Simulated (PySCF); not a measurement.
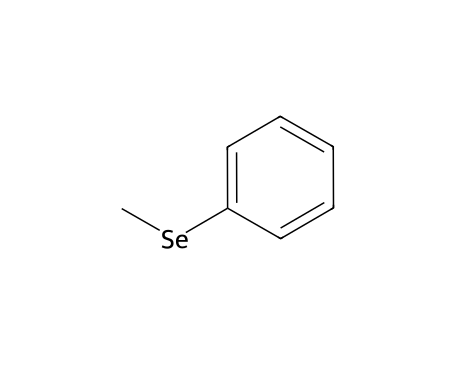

Give its SMILES.

Answer. C[Se]c1ccccc1

What is the molecular formula?

Answer. C7H8Se.

An optimisation with PBE0-D3(BJ)/def2-SVP gave a structure of which point group?

Answer. Cs. Other conformers may differ.

The parts below concern this one geometry. Atoms keep their numbers from picture to picture. Computed geometry: PBE0-D3(BJ)/def2-SVP optimisation. No frequency run is at hand to confirm it as a minimum.

### Shape

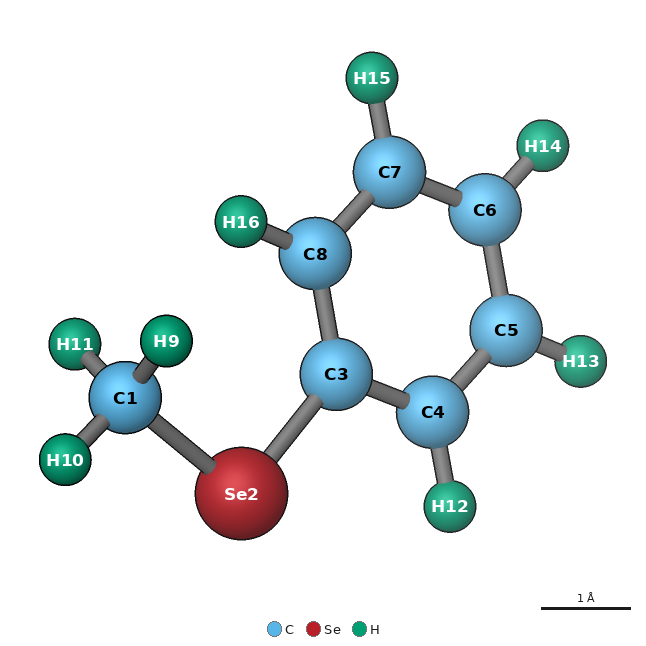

Numbered structure. No frequency run is at hand to confirm it as a minimum.

List the bonds and their lengths.

```tsv
bond	length (Å)	order
C1–Se2	1.934	single
C1–H9	1.098	single
C1–H10	1.098	single
C1–H11	1.098	single
Se2–C3	1.902	single
C3–C4	1.402	aromatic
C3–C8	1.398	aromatic
C4–C5	1.391	aromatic
C4–H12	1.094	single
C5–C6	1.396	aromatic
C5–H13	1.093	single
C6–C7	1.392	aromatic
C6–H14	1.092	single
C7–C8	1.395	aromatic
C7–H15	1.093	single
C8–H16	1.091	single
```

### Levels of theory compared

No frequency run is at hand to confirm it as a minimum. Program: PySCF 2.14.0.

Compare HOMO–LUMO gap (eV), dipole (D), HOMO energy (eV) at these levels: PBE0/aug-cc-pVDZ; PBE0/cc-pVDZ; PBE0/def2-TZVP; PBE0/pcSseg-0.

```csv
level,HOMO–LUMO gap (eV),dipole (D),HOMO energy (eV)
PBE0/aug-cc-pVDZ,5.51,1.27,−5.92
PBE0/cc-pVDZ,5.68,1.20,−5.80
PBE0/def2-TZVP,5.57,1.25,−5.90
PBE0/pcSseg-0,5.80,1.34,−5.99
```

### Ring current

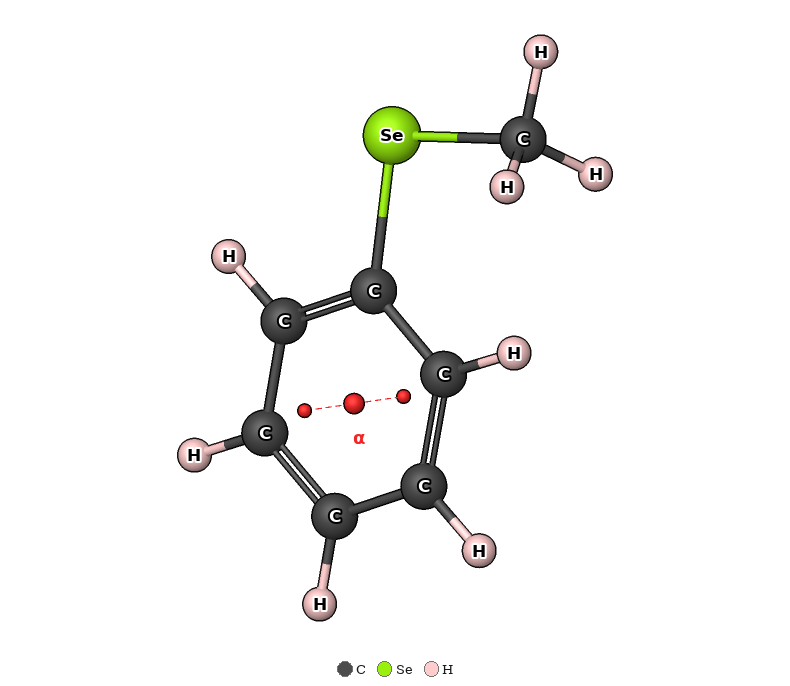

The small points mark where nucleus-independent chemical shifts (NICS) were computed: at the centre of each lettered ring and 1 Å above and below it. No frequency run is at hand to confirm it as a minimum. Properties computed with GIAO PBE0/cc-pVDZ NMR shielding, non-relativistic, gas phase (PySCF 2.14.0).

Give NICS(0), NICS(1) and the out-of-plane component NICS(1)zz for each ring (means of the two sides).

| ring | members | NICS(0) | NICS(1) | NICS(1)zz |
| --- | --- | --- | --- | --- |
| α | C6 | −8.0 | −10.3 | −26.2 |

Values in ppm.

What do the values say about the ring currents?

Answer. Ring α: diatropic, as in an aromatic ring. NICS is one index among several.

### NMR shielding

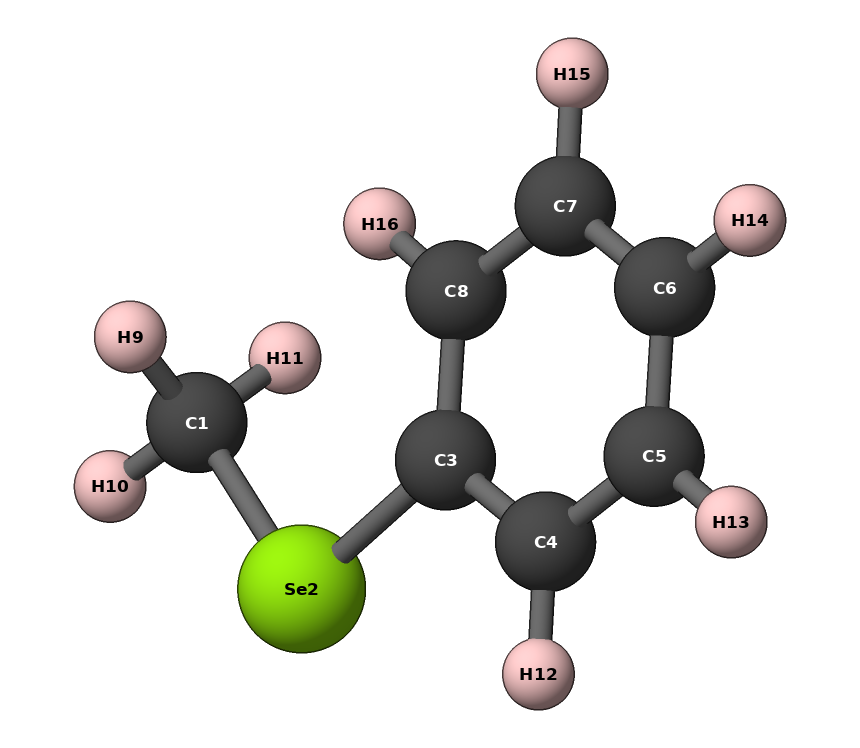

No frequency run is at hand to confirm it as a minimum. Properties computed with GIAO PBE0/pcSseg-0 NMR shielding, non-relativistic, gas phase (PySCF 2.14.0). Principal shieldings σ11 ≤ σ22 ≤ σ33, span Ω = σ33 − σ11, skew κ = 3(σiso − σ22)/Ω.

Give the shielding tensors of the C atoms.

| atom | σ11 | σ22 | σ33 | σiso | Ω | κ |
| --- | --- | --- | --- | --- | --- | --- |
| C1 | 171.5 | 180.4 | 192.8 | 181.6 | 21.3 | 0.17 |
| C3 | −45.8 | 9.9 | 163.6 | 42.5 | 209.4 | 0.47 |
| C4 | −49.0 | 46.8 | 173.4 | 57.1 | 222.4 | 0.14 |
| C5 | −56.2 | 37.2 | 184.6 | 55.2 | 240.8 | 0.22 |
| C6 | −49.6 | 40.7 | 187.7 | 59.6 | 237.3 | 0.24 |
| C7 | −58.6 | 37.6 | 184.5 | 54.5 | 243.0 | 0.21 |
| C8 | −47.1 | 47.1 | 184.1 | 61.4 | 231.2 | 0.19 |

Shieldings and span in ppm.

Wall-clock times with 16 atoms in the input: PBE0/pcSseg-0 NMR shielding, 25 s; PBE0/cc-pVDZ NMR shielding, 40 s; PBE0/aug-cc-pVDZ NMR shielding, 94 s; PBE0/def2-TZVP NMR shielding, 1.8 min; PBE0-D3(BJ)/def2-SVP geometry optimisation, 2.4 min. They ran on one thread (processor not recorded). The times give a sense of scale, and aren't a controlled comparison.
